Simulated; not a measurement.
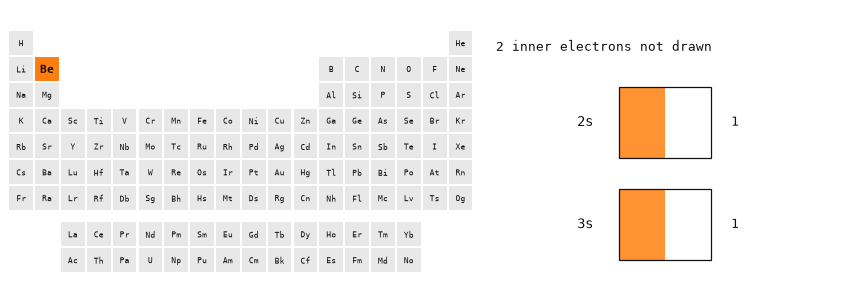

Left, the place of beryllium in the periodic table; right, the outer shells as the input fills them: a box for each of the 2l + 1 orbitals, shaded by the share of the shell that is filled, with the electron count at the right.

Run report: Be, atomic calculation

- system: a free Be atom in the configuration [He] 2s1 3s1 (high spin).
- method: scalar-relativistic Kohn-Sham, BLYP, spin-polarised, spherical densities, finite nucleus (the in-house radial solver)

### The input
```
Z 4
configuration [He] 2s1 3s1
relativity scalar-relativistic
functional b88,lyp
spin polarised
nucleus finite rms 2.519 fm
c 137.035999084
```

Energies in input and log are in hartree, lengths in bohr (the nuclear radius in fm).

Hardware: 1 thread of Arm Neoverse V2, 108 GiB of memory available, shared host.

Launched within a batch (the task file carries these settings):
```bash
python <driver script> task.json out
```

### Log
```
1s      1   1.0000          -4.17667372
2s      1   1.0000          -0.37392288
3s      1   1.0000          -0.05898776
1s      2   1.0000          -4.15977049
2s      2   0.0000          -0.28541598
3s      2   0.0000          -0.00842282
Etot -14.438625440197129
Ekin 14.398749101391466
Encl -32.596392887246665
Eh 6.389879601531629
Exc -2.6308612558735582
err 1.5172148315764484e-09
it 55
```

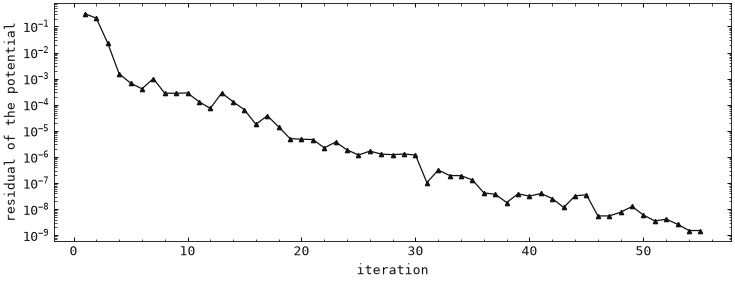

Convergence: residual of the potential against the iteration. The residual falls unevenly and jumps up by a factor of two or more 6 times on the way down. It goes from 0.31 to 1.5×10⁻⁹ in 55 steps.

### Orbitals

| orbital | occupation | energy (eV) | ⟨r⟩ (bohr) | outer maximum (bohr) |
| --- | --- | --- | --- | --- |
| 1s up | 1 | −113.653 | 0.4195 | 0.265 |
| 1s down | 1 | −113.193 | 0.4203 | 0.266 |
| 2s up | 1 | −10.175 | 2.273 | 1.85 |
| 3s up | 1 | −1.605 | 7.355 | 6.54 |

### Slater integrals of the outer shells (hartree)

| integral | value |
| --- | --- |
| F0(3s,3s) | 0.1224 |
| F0(3s,2s) | 0.1579 |
| G0(3s,2s) | 0.0090 |
| F0(3s,1s) | 0.1727 |
| G0(3s,1s) | 0.0041 |
| F0(2s,2s) | 0.3987 |
| F0(2s,1s) | 0.5587 |
| G0(2s,1s) | 0.0416 |
| F0(1s,1s) | 2.2568 |

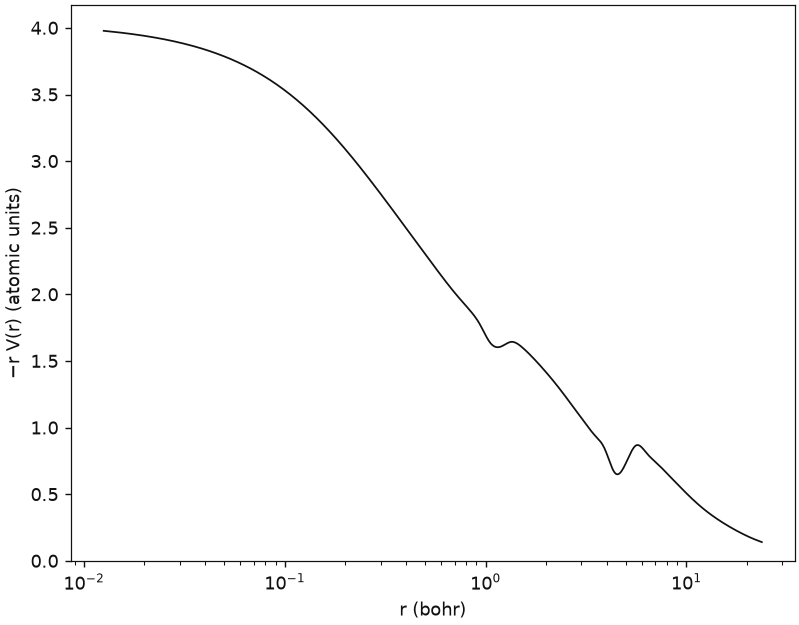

The screened charge −r V(r) of the Kohn-Sham potential of spin up. Close to the nucleus it reaches 3.98, near the nuclear charge 4; inside the finite nucleus, left of the plot, it would fall to zero. It falls through 2, midway between the nuclear and the ionic charge, at r = 0.71 bohr, and stands at 0.14 at the end of the plot (r = 24 bohr); the net charge is 0. The exact potential would level off one unit above the net charge.

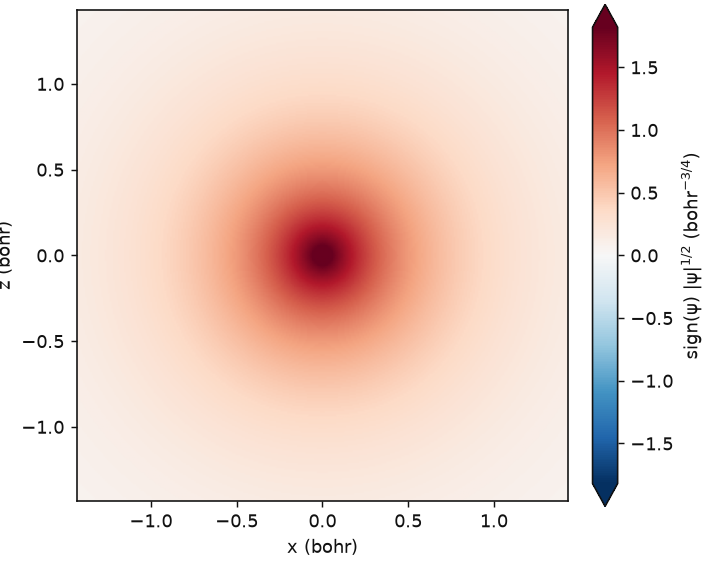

One occupied orbital of down spin is shown. In the xz plane through the nucleus, the colour gives the signed square root of ψ. The radial function comes from the spherical calculation and is multiplied by a real spherical harmonic; the overall sign is chosen so that the largest lobe of P(r) is positive; at the scalar-relativistic level it is the large component. It is 1s of down spin. It has no angular node and no radial node. The maximum of P² lies at 0.266 bohr, ⟨r⟩ = 0.420 bohr, 90 % of the charge lies within 0.759 bohr, and the eigenvalue is −113.2 eV, with 1 electron in the shell for this spin.

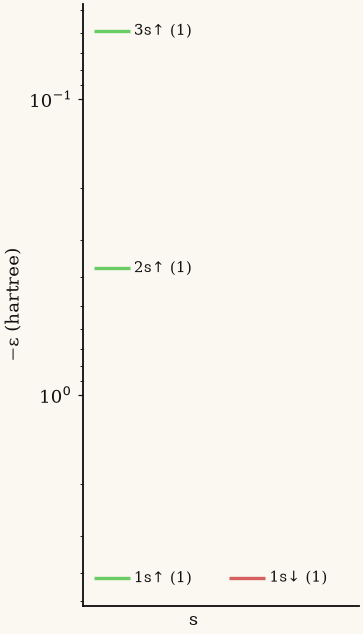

All occupied levels, on a logarithmic scale of binding energy, are drawn by angular momentum (occupations in brackets, up spins at the left of each column and down spins at the right). The highest occupied level is 3s up at −0.0590 hartree. From the top down the occupied levels run 3s up (−0.0590 hartree), 2s up (−0.374 hartree), 1s down (−4.16 hartree), 1s up (−4.18 hartree). The largest exchange splitting (down less up) among the shells drawn in both spins is that of 1s, 0.0169 hartree.

### Key numbers

```
                       quantity               value
                        outcome           converged
                   total energy  −14.438625 hartree
                 kinetic energy   14.398749 hartree
        electron–nucleus energy  −32.596393 hartree
                 Hartree energy    6.389880 hartree
    exchange–correlation energy   −2.630861 hartree
radius at density 0.001 e/bohr³           3.50 bohr
                 SCF iterations                  55
```

### Remarks

This is an excited configuration.

Run time: the run behind this needed 0.18 s (wall time) on one thread of Arm Neoverse V2. The machine was shared, so the time is rough.
